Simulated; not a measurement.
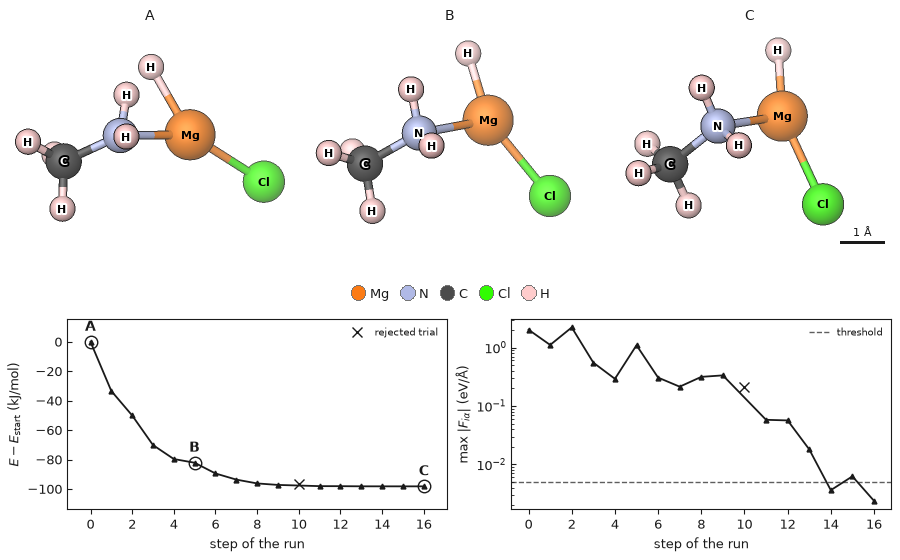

Frames of a relaxation of CH$_{6}$ClMgN (started from a transition state, displaced along its imaginary mode), marked on the history of the run. Style: ball-and-stick. Shown at a tilt.

Method: RKS PBE0-D4/def2-TZVP. Settings: force threshold 0.005 eV/Å; at most 200 steps.

Question: What happens along the run?

Answer: The Cl atom moves most after the best rigid fit: 1.37 Å. By element the largest moves are Cl 1.37 Å, H 1.25 Å, Mg 0.52 Å, N 0.23 Å, C 0.18 Å. Near-neighbour distances that change, for instance: Mg–N 2.048 → 2.171 Å, H–Mg 1.795 → 1.711 Å, H–N 1.073 → 1.015 Å, Cl–Mg 2.208 → 2.239 Å. Among the angles between lasting bonds that change: N–Mg–Cl 148.7° → 97.4°, Mg–N–H 66.1° → 113.6°, N–Mg–H 68.3° → 113.4°. Over 15 accepted moves (16 points after the start) the energy falls by 98.2 kJ/mol. The largest force component goes from 2 to 0.0024 eV/Å. The line search rejected the trial step at point 10 of the run, counted from 0. From step 0 to 5: an H atom moves most (0.77 Å), energy −82.1 kJ/mol. From step 5 to 16: the Cl atom moves most (0.80 Å), energy −16.0 kJ/mol.

```csv
step,"E − E(0), kJ/mol","largest force component, eV/Å",note
0,0.00,2.0173,
1,-33.39,1.1074,
2,-50.00,2.2081,
3,-70.12,0.5514,
4,-79.61,0.2913,
5,-82.14,1.0944,
6,-89.42,0.3061,
7,-93.60,0.2138,
8,-96.19,0.3147,
9,-97.21,0.3337,
10,-96.78,0.2144,rejected
11,-98.03,0.0580,
12,-98.06,0.0566,
13,-98.16,0.0181,
14,-98.17,0.0036,
15,-98.18,0.0062,
16,-98.18,0.0024,
```

Cost: the PBE0-D4/def2-TZVP run behind this (10 atoms in its input) took 44 s of wall time on 4 threads of Arm Neoverse V1. The command was `dft run in.yaml --threads 4 --pin off --events-out ev --progress --plain --max-ram 9574MiB`. The host was shared, so the time is rough. The program was a development build.
